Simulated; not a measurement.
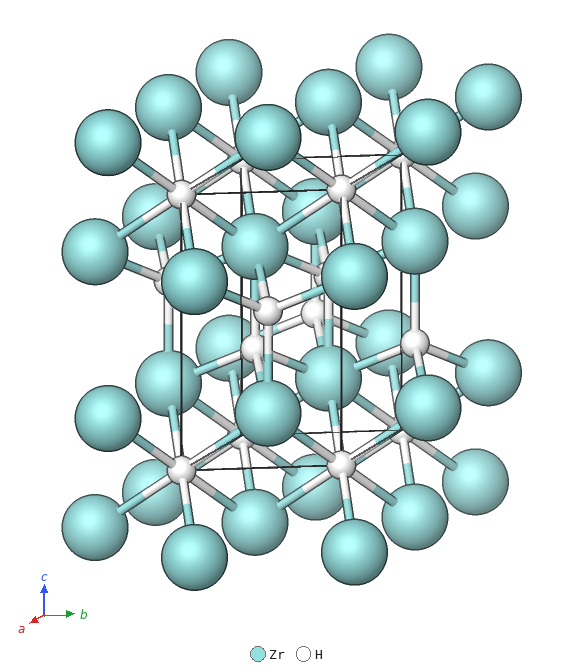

A ball-and-stick rendering, viewed slightly off an axis. The frame is the conventional unit cell; atoms at its boundary are shown with their periodic copies. Bonds that leave the box are completed with the atoms at their other ends.

Zr2H3, space group P-3m1 (No. 164), a = 3.248 Å, b = 3.248 Å, c = 5.705 Å, α = 90.00°, β = 90.00°, γ = 120.00°. The structure comes from a structure type filled with these elements by a generator (whether the compound takes this form wasn't checked). Earlier steps of the study may have refined or changed the cell and positions. It was run through an electronic-structure code as a DFT input.

This one geometry was computed with an electronic-structure code (DFT, plane waves, PAW) at three levels of theory: r2SCAN, PBE and PBEsol.

**Which level gives the highest pressure at this volume, and what does that say about its equilibrium volume?**

Highest: PBE (0.0 GPa), which points to the largest equilibrium volume. Lowest, with the smallest volume: PBEsol (-3.9 GPa). Levels within 0.5 GPa of each other can't be told apart.

**How does the band gap change with the level of theory?**

All levels give a metal.

**Collect the results in a table.**

| level | cutoff (eV) | k-mesh of the run's cell | gap (eV) | pressure (GPa) |
| --- | --- | --- | --- | --- |
| r2SCAN | 500 | 12×12×8 | metal | -0.5 |
| PBE | 420 | 12×12×8 | metal | 0.0 |
| PBEsol | 420 | 12×12×8 | metal | -3.9 |

Gaps are taken on the k-mesh, the band path or extra points of each run.

Wall-clock times with 5 atoms in the input: PBE single point, 42 s; PBEsol single point, 43 s; r2SCAN single point, 58 s. They ran on one thread of Intel Xeon Platinum 8488C (Sapphire Rapids). Launch command: `dft run input.yaml --threads 1 --pin off --max-ram 2560MiB --backend cpu --events-out ev --progress --plain --runs-dir out`. The times give a sense of scale, and aren't a controlled comparison. The hosts were shared with other jobs. The program was a development build.
